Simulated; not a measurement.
**CH8BNSi: atomisation energy from a Python script**

How much energy holds CH8BNSi together? Wanted for CH8BNSi: an atomisation energy. SMILES: BN[SiH2]C.

All numbers are computed with the Python package of the program. Level of theory: PBE0/def2-TZVPP.

## Step 1: The structure

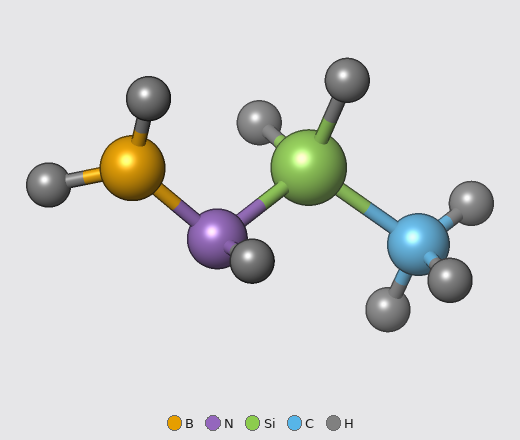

The structure that the script starts from, seen from a chosen angle (boron amber, nitrogen purple, silicon green, carbon blue, hydrogen grey).

The script holds or builds the structure itself.

## Step 2: Script

Contents of tae_ch8bnsi.py:

```python
# -*- coding: utf-8 -*-
'''Atomisation energy of CH8BNSi at the given geometry.'''

from collections import Counter

import dft as az


def total_energy(molecule, charge=0, unpaired=0):
    calc = (
        molecule.calculation()
        .basis(gaussian='def2-TZVPP')
        .functional('pbe0')
    )
    if charge:
        calc = calc.charge(charge)
    if unpaired:
        calc = calc.spin('collinear', total=unpaired)
    report = calc.run(threads=1, backend='cpu').report
    if report['published_state_doubts']:
        print('  doubts:', report['published_state_doubts'])
    return report['free_energy_ev']


def main():
    geometry_ang = [
        ('B', (0.2855, -0.1855, 2.2846)),
        ('N', (-0.2782, -0.6897, 0.9471)),
        ('Si', (0.0652, 0.5238, -0.3341)),
        ('C', (-0.407, -0.1074, -1.9784)),
        ('H', (1.3908, 0.0733, 2.4105)),
        ('H', (-0.5107, 0.0198, 3.1742)),
        ('H', (0.3108, -1.5409, 0.737)),
        ('H', (1.5878, 0.7748, -0.382)),
        ('H', (-0.5918, 1.8016, 0.0201)),
        ('H', (-0.2504, 0.6317, -2.7374)),
        ('H', (0.0311, -1.0688, -2.1849)),
        ('H', (-1.5563, -0.2879, -1.9227)),
    ]
    system = az.Crystal.molecule()
    for symbol, xyz in geometry_ang:
        system = system.atom(symbol, xyz)

    # Hund ground states
    unpaired = {'B': 1, 'N': 3, 'Si': 2, 'C': 2, 'H': 1}
    counts = Counter(site.symbol for site in system.cartesian_sites)
    atom_energy = {s: total_energy(az.Crystal.molecule().atom(s, (0, 0, 0)), 0, unpaired[s]) for s in counts}
    whole = total_energy(system, 0, 0)
    for s, e in atom_energy.items():
        print(f'{s:2s} x{counts[s]}  {e:14.5f} eV')
    print(f'CH8BNSi: {whole:.5f} eV')
    split = sum(counts[s] * e for s, e in atom_energy.items()) - whole
    print(f'atomisation energy (no zero-point term): {96.485332 * split:.1f} kJ/mol, {split / sum(counts.values()):.3f} eV an atom')


if __name__ == '__main__':
    main()
```

## Step 3: The input behind the calls

The engine receives this input (first run):

```yaml
crystal:
  periodic: [false, false, false]
  atoms:
    - { symbol: B, position_ang: [0.0, 0.0, 0.0] }
basis:
  gaussian:
    orbitals: def2-TZVPP
hamiltonian:
  xc: pbe0
magnetization:
  spin_polarized: true
  initial_magnetization: 1.0
```

## Step 4: The run

Launch:

```console
> python tae_ch8bnsi.py
```

What it wrote:

```text
B  x1      -669.89743 eV
N  x1     -1484.21287 eV
Si x1     -7870.87931 eV
C  x1     -1028.73662 eV
H  x8       -13.63389 eV
CH8BNSi: -11205.47674 eV
atomisation energy (no zero-point term): 4117.9 kJ/mol, 3.557 eV an atom
```

Run time: 4.9 s. Hardware: 1 thread of Intel Xeon 6975P-C (Granite Rapids), shared host; peak memory 0.49 GiB.

## Step 5: Inputs of later runs

The engine's inputs for some of the other runs:

Run 4, against run 1:

```diff
@@ -4 +4 @@
-    - { symbol: B, position_ang: [0.0, 0.0, 0.0] }
+    - { symbol: C, position_ang: [0.0, 0.0, 0.0] }
@@ -12 +12 @@
-  initial_magnetization: 1.0
+  initial_magnetization: 2.0
```

Run 5, against run 1:

```diff
@@ -4 +4 @@
-    - { symbol: B, position_ang: [0.0, 0.0, 0.0] }
+    - { symbol: H, position_ang: [0.0, 0.0, 0.0] }
```

Run 6, against run 1:

```diff
@@ -4 +4,12 @@
-    - { symbol: B, position_ang: [0.0, 0.0, 0.0] }
+    - { symbol: B, position_ang: [0.2855, -0.1855, 2.2846] }
+    - { symbol: "N", position_ang: [-0.2782, -0.6897, 0.9471] }
+    - { symbol: Si, position_ang: [0.0652, 0.5238, -0.3341] }
+    - { symbol: C, position_ang: [-0.407, -0.1074, -1.9784] }
+    - { symbol: H, position_ang: [1.3908, 0.0733, 2.4105] }
+    - { symbol: H, position_ang: [-0.5107, 0.0198, 3.1742] }
+    - { symbol: H, position_ang: [0.3108, -1.5409, 0.737] }
+    - { symbol: H, position_ang: [1.5878, 0.7748, -0.382] }
+    - { symbol: H, position_ang: [-0.5918, 1.8016, 0.0201] }
+    - { symbol: H, position_ang: [-0.2504, 0.6317, -2.7374] }
+    - { symbol: H, position_ang: [0.0311, -1.0688, -2.1849] }
+    - { symbol: H, position_ang: [-1.5563, -0.2879, -1.9227] }
@@ -10,3 +20,0 @@
-magnetization:
-  spin_polarized: true
-  initial_magnetization: 1.0
```

Lines on the test bed's own set-up are left out of the output.

A comment line of the script is reworded here; the code is as run.

## Step 6: The engine's runs

One row for each of the 6 runs:

```
run   system  unpaired or total moment  energy (eV)  <S²>  SCF cycles  CPU time (s)
  1        B                         1    -669.8974  0.75          12          0.09
  2        N                         3   -1484.2129  3.75          11          0.09
  3       Si                         2   -7870.8793  2.01          11          0.18
  4        C                         2   -1028.7366  2.00          11          0.08
  5        H                         1     -13.6339  0.75           8          0.03
  6  CH8BNSi                   not set  -11205.4767  0.00          17           4.1
```

Totals carry meaning only in balanced differences at one level of theory.

## Step 7: What came out

| quantity | value |
| --- | --- |
| atomisation energy, no zero point | 4117.9 kJ/mol |
| runs compared | 6 |

In words: Zero-point motion and spin-orbit terms of the atoms are left out, and both would lower it. 4117.9 kJ/mol from the electronic energies, without the zero-point term. The geometry is a force-field or estimated start, not a minimum of this method, and the basis set is short of its limit. All parts are taken at fixed geometry, without zero-point energy.
